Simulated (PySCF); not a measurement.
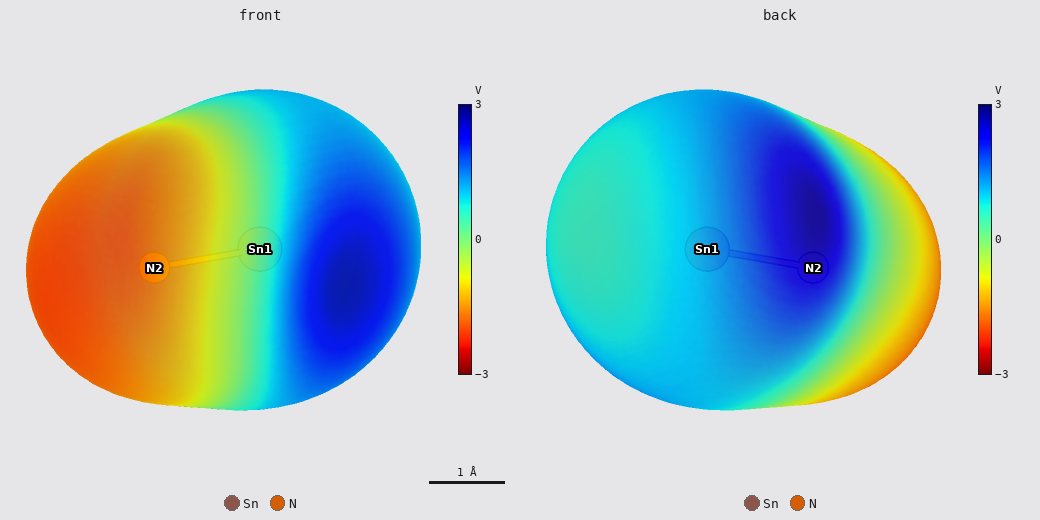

SnN (doublet). The molecular electrostatic potential painted on the density surface at 0.002 e/bohr³, seen from the front and from behind; red is negative and blue positive.

⟨S²⟩ = 0.86, above the pure value of 0.75.

Theory: PySCF, PBE0/x2c-TZVPPall, spin-free X2C-1e, Gaussian nucleus, at a bond length of 1.961 Å.

```xyz
2

Sn    0.0000    0.0000   -0.2051
N     0.0000    0.0000    1.7559
```

Where is the surface potential most negative and most positive?

Answer. The most negative region (about −2.1 V) lies over N2, the most positive (about +2.7 V) over Sn1. N2 is a likely acceptor of a hydrogen bond.
